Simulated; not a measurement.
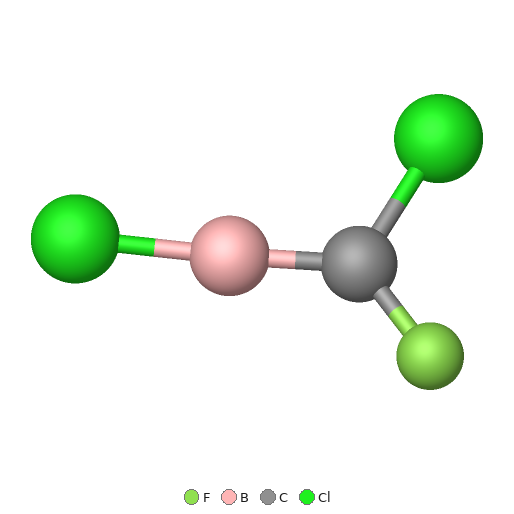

The structure as it stands in the input.

Input file:

```yaml
crystal:
  periodic: [false, false, false]
  atoms:
    - {symbol: F, position_ang: [1.577140, -0.754288, -1.076500]}
    - {symbol: B, position_ang: [-0.785487, -0.391172, -0.412299]}
    - {symbol: C, position_ang: [0.512891, 0.013178, -0.799845]}
    - {symbol: Cl, position_ang: [-2.359551, -0.791461, 0.055331]}
    - {symbol: Cl, position_ang: [0.784195, 1.736186, -0.942524]}
basis:
  gaussian: {orbitals: def2-TZVP}
hamiltonian: {xc: pbe0, dispersion: d4}
relax: {f_tol: 0.005, max_steps: 200}
```

It was started with:

```sh
dft run in.yaml --threads 2 --pin off --events-out ev --progress --plain --max-ram 4352MiB
```

Result (its end):

```
1041 factors; their error is unknown
mean field -29463.53278692 eV, -1082.7648588195 hartree, gradient 4.8e-5 eV, S^2 0.000000; 1 other end points of the search recorded, 0 dependent functions left out
the calculation of the forces begins
reference -29463.53281313 eV, -1082.7648597826 hartree; 27, 27 occupied and 140, 140 virtual orbitals, 1041 factors
Total energy: -29463.64660498 eV, -1082.7690415561 hartree
Atom 0 at     1.543474    -0.747831    -1.067088 Å, force    -0.000327     0.000112     0.000105 eV/Å
Atom 1 at    -0.781473    -0.381260    -0.413417 Å, force    -0.000869     0.000050     0.000201 eV/Å
Atom 2 at     0.495013     0.031774    -0.795426 Å, force     0.000312     0.000469    -0.000114 eV/Å
Atom 3 at    -2.328807    -0.805500     0.046713 Å, force     0.000161    -0.000586     0.000004 eV/Å
Atom 4 at     0.800981     1.715261    -0.946620 Å, force     0.000722    -0.000045    -0.000196 eV/Å
Dipole moment:    -0.425020    -0.113952     0.126300 e Å
```

Time and hardware: the PBE0-D4/def2-TZVP run behind this (5 atoms in its input) took 18 s of wall time on 2 threads of Intel Xeon 6975P-C. The host was shared, so the time is rough. The program was a development build.
